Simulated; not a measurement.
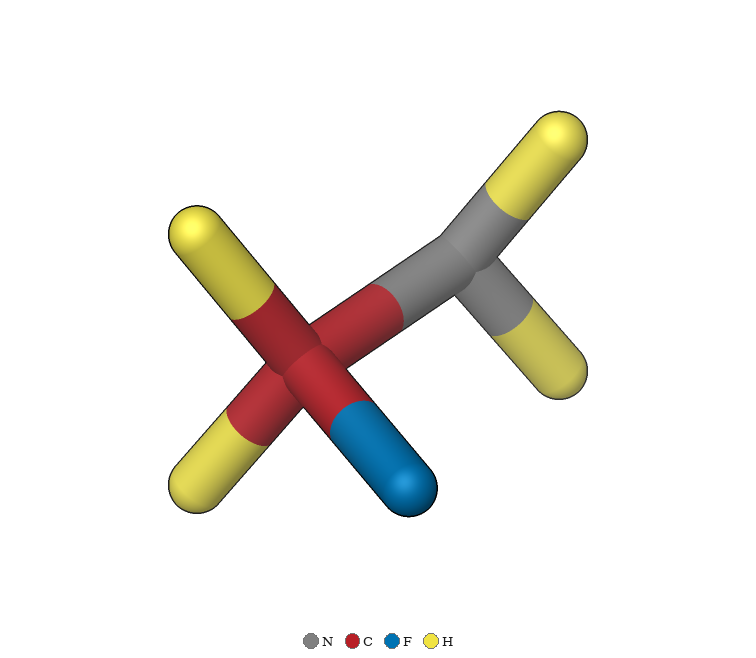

The picture shows the input geometry.

Input:

```yaml
crystal:
  periodic: [false, false, false]
  atoms:
    - {symbol: N, position_ang: [-0.458625, -0.120829, -0.759838]}
    - {symbol: C, position_ang: [0.444156, -0.110176, 0.313172]}
    - {symbol: F, position_ang: [0.043149, 0.710136, 1.382030]}
    - {symbol: H, position_ang: [-1.364135, -0.489921, -0.506135]}
    - {symbol: H, position_ang: [-0.568682, 0.787490, -1.188073]}
    - {symbol: H, position_ang: [0.551367, -1.115049, 0.726415]}
    - {symbol: H, position_ang: [1.414072, 0.270348, -0.013170]}
basis:
  gaussian: {orbitals: "6-31G*"}
hamiltonian: {xc: {name: r2SCAN}, dispersion: rvv10}
md: {timestep: 1 fs, n_steps: 20, ensemble: nve, temperature: 1000, initial_velocities: maxwell_boltzmann, seed: 611}
```

It was started with:

```sh
dft run in.yaml --threads 2 --pin off --events-out ev --progress --plain --max-ram 4352MiB
```

Result (its end):

```
mean field -5304.52224643 eV, -194.9375970222 hartree, gradient 2.4e-5 eV, S^2 0.000000; 1 other end points of the search recorded, 0 dependent functions left out
the calculation of the forces begins
reference -5304.52225096 eV, -194.9375971883 hartree; 13, 13 occupied and 40, 40 virtual orbitals, 655 factors
md step    20: t =    20.00 fs  T =   533.9 K  F+E_penalty+E_count = -5304.52224643 eV  E_kin = 0.345078 eV  conserved = -5304.17716834 eV  (44 SCF iters)
Total energy: -5304.52225096 eV, -194.9375971883 hartree
Atom 0 at    -0.453260    -0.094597    -0.791241 Å, force     1.680596     0.629068     0.307603 eV/Å
Atom 1 at     0.430402    -0.155338     0.337293 Å, force     0.219092     3.438903    -1.146665 eV/Å
Atom 2 at     0.055311     0.734604     1.374362 Å, force    -0.254963    -0.409325     0.034304 eV/Å
Atom 3 at    -1.152508    -0.739518    -0.618685 Å, force    -2.198695    -1.591341     0.164826 eV/Å
Atom 4 at    -0.898352     0.814141    -0.840826 Å, force     0.225069     0.292719    -0.079668 eV/Å
Atom 5 at     0.529895    -1.101440     0.729393 Å, force    -0.132456    -2.553052     0.882554 eV/Å
Atom 6 at     1.413703     0.192141     0.042641 Å, force     0.461358     0.193027    -0.162954 eV/Å
Dipole moment:    -0.146445    -0.174176    -0.062177 e Å
```

Self-consistency was reached.

Timing: the run behind this (7 atoms in its input) took 38 s (wall time) on 2 threads of Arm Neoverse V2. The host was shared, so the time is rough. The program was a development build.
